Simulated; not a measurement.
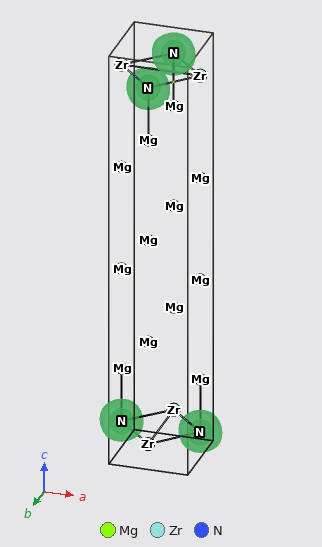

Mg$_{3}$ZrN. Isosurface of the ELF at 0.75 (green), seen at an oblique angle. Core shells and regions of very low density are left out. Sticks mark near contacts.

Space group P4/nmm; a generated structure, not necessarily the stable one.

Level of theory: DFT r2SCAN, scalar-relativistic, plane waves, PAW.

Core electrons are frozen (PAW), and the valence fields are smoothed inside the atomic spheres.

**Identify the bonds, lone pairs and shells in this picture.**

At this value the surface marks out two regions wrapped around N (the valence shell of each), counted in one cell of 10 atoms. Regions shared between cells count once.

Values along some short contacts:
Zr–N (2.23 Å): the ELF peaks at about 0.80 in the valence shell of N, 0.6 Å from its nucleus, and drops to about 0.20 between the two atoms; no localised pair shows between them. Mg–N (2.28 Å): the ELF peaks at about 0.80 in the valence shell of N, 0.6 Å from its nucleus, and is about 0.35 at the midpoint.

Cost: the r2SCAN single point behind this (10 atoms in its input) needed 4.3 min on one thread of Intel Xeon at 2.7 GHz, with a peak memory of 1.6 GiB. Launch command: `dft run input.yaml --threads 1 --pin off --max-ram 2560MiB --backend cpu --events-out ev --progress --plain --runs-dir out`. The host was shared, and the program was a development build.
